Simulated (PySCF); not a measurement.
# C3H10OSi2: what the fields show

```xyz
16

C     2.5110    0.0923    0.2860
Si    0.6919    0.0973    0.7970
C    -0.3951   -1.2172   -0.0630
C    -1.7577   -0.5641   -0.3428
Si   -1.4570    1.3010   -0.6138
O    -0.0428    1.4418    0.2000
H     3.0186    0.9630    0.6872
H     3.0131   -0.7886    0.6706
H     2.6331    0.1053   -0.7930
H     0.5065    0.1383    2.2505
H     0.0651   -1.5019   -1.0121
H    -0.5189   -2.1377    0.5071
H    -2.3986   -0.6940    0.5319
H    -2.2658   -1.0601   -1.1698
H    -1.1950    1.6641   -2.0041
H    -2.4160    2.1695    0.0570
```

Geometry: GFN2-xTB.

Theory: PySCF, PBE0/pcSseg-1, SCF density, gas phase, non-relativistic.

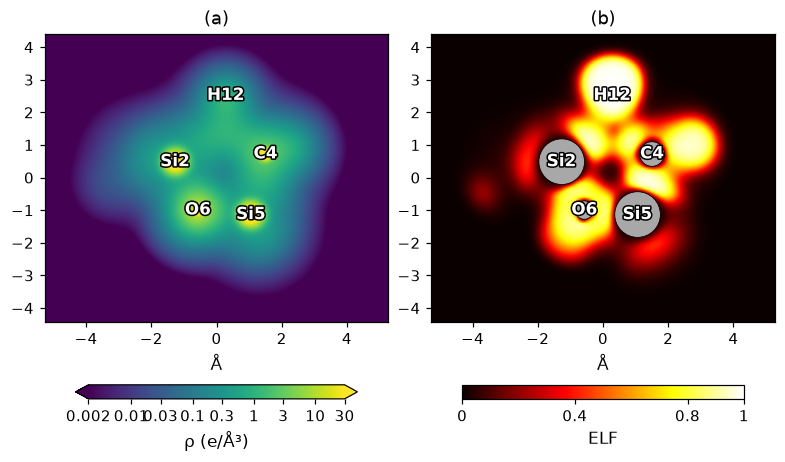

Figure 1. (a) electron density; (b) electron localisation function on the plane of atoms C4, Si5 and O6. Grey discs cover the atomic cores in the ELF map.

Q: Interpret the plot.

A:
- Atoms in the plane: Si, C, O and H.
- Si–O (1.64 Å): the density is about 1.1 e/Å³ at the midpoint; the ELF peaks at about 0.85 between the atoms (a polar covalent bond).
- C–Si (1.91 Å): the density is about 0.93 e/Å³ at the midpoint; the ELF peaks at about 0.95 between the atoms; a shared electron pair.
- The ELF also peaks beside O6, away from the bonds: lone-pair regions.

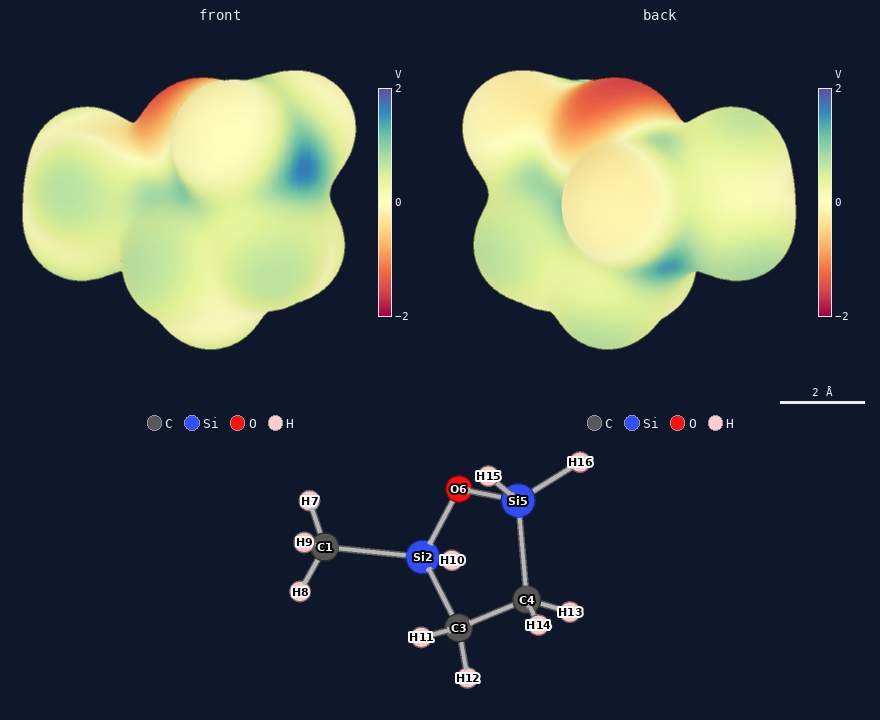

Figure 2. The molecular electrostatic potential painted on the density surface at 0.002 e/bohr³, seen from the front and from behind; the colour scale runs from red (negative) to blue (positive). The bare structure is drawn below in the same view.

Q: Describe the electrostatic potential map.

A: The most negative region (about −1.5 V) lies over O6, the most positive (about +1.5 V) over Si5. O6 is a likely acceptor of a hydrogen bond.

Time and hardware: the PBE0/pcSseg-1 NMR shielding run behind this (16 atoms in its input) took 26 s of wall time on one thread of Arm Neoverse V2, with a peak memory of 0.75 GiB. The host was shared, so the time is rough.
